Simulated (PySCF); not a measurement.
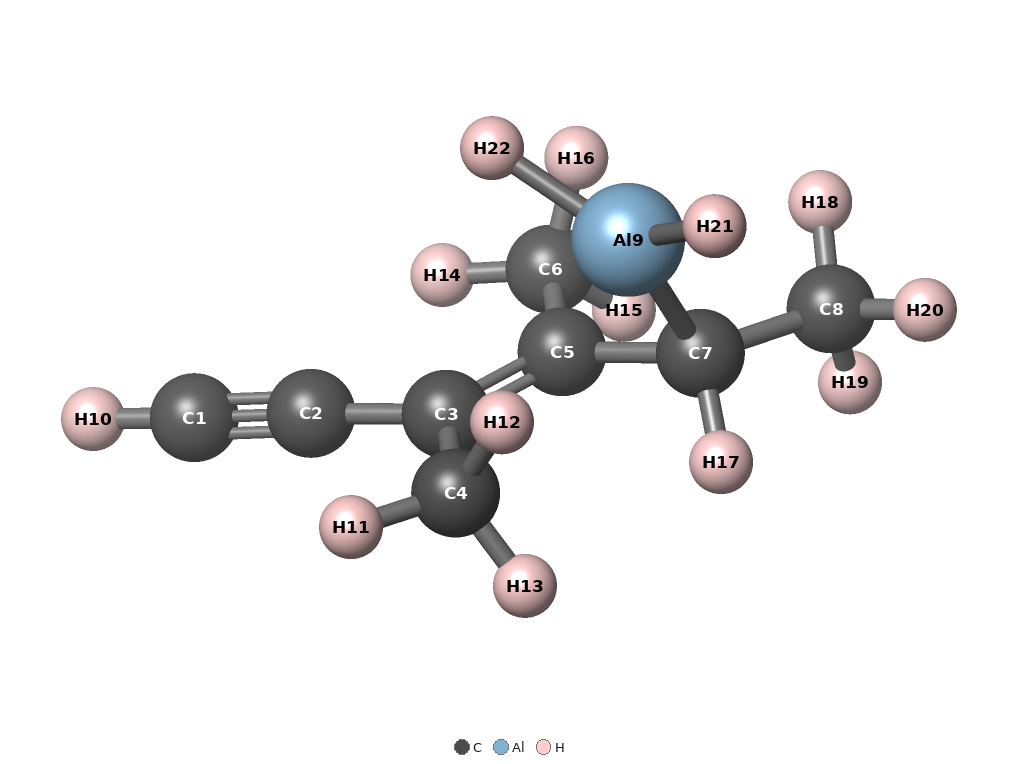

Computed geometry: GFN2-xTB optimisation. No frequency run is at hand to confirm it as a minimum. Electric field gradients from the ground-state density, PBE0/pcSseg-1 (PySCF 2.14.0), non-relativistic apart from any core potentials.

Give the largest field-gradient component, the quadrupole coupling constant and the asymmetry for 27Al at Al9 (Q = 146.6 mb), 2H at H10 (Q = 2.86 mb), 2H at H11 (Q = 2.86 mb).

| atom | V_zz (a.u.) | e²qQ/h (MHz) | η |
| --- | --- | --- | --- |
| Al9 | 1.427 | 49.1 | 0.21 |
| H10 | 0.399 | 0.268 | 0.02 |
| H11 | 0.309 | 0.208 | 0.02 |

The geometry is semi-empirical. Around Al such bond lengths and angles can be off by a tenth of an ångström or more and by several degrees, and values that hang on the shape move with them.

Timing: the PBE0/pcSseg-1 NMR shielding run behind this (22 atoms in its input) took 64 s of wall time on one thread of Arm Neoverse V1, with a peak memory of 0.95 GiB. The host was shared with other jobs, which can slow a run.
